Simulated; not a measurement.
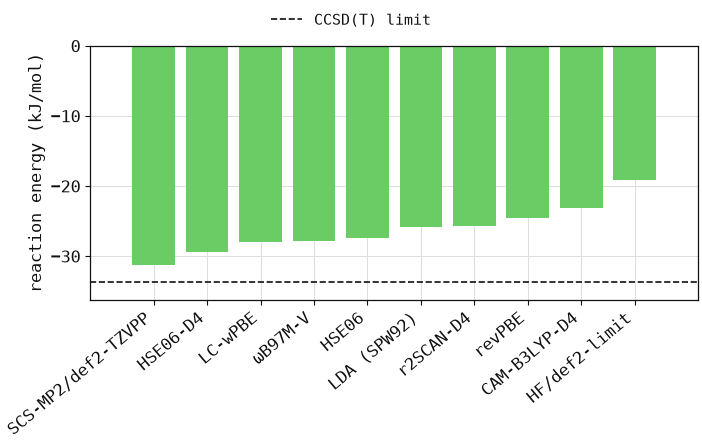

Electronic reaction energy of C₄H₁₀O (CCCOC) + CH₄S (CS) → C₄H₁₀S (CCCCS) + CH₄O (CO) (SMILES in brackets) at several levels (functionals in def2-TZVPP unless a basis is named), isolated molecules at PBE0-D4 triple-zeta geometries, minima by their frequencies, no zero-point or thermal terms. The line is frozen-core CCSD(T) at the basis limit (MP2 extrapolated from triple and quadruple zeta, plus CCSD(T) less MP2 in a smaller set). No dispersion term is added to LC-wPBE, HSE06 and revPBE. The distance of SCS-MP2/def2-TZVPP to the limit includes basis error.

What range do the values span, the line included?

From −33.6 kJ/mol (CCSD(T) limit) to −19.1 kJ/mol (HF/def2-limit).

Which level comes closest to the line (CCSD(T) limit), and which misses most?

Closest SCS-MP2/def2-TZVPP (−31.3 kJ/mol), against −33.6 kJ/mol; farthest HF/def2-limit (−19.1 kJ/mol).

Known limits of this run: one conformer of each flexible molecule.
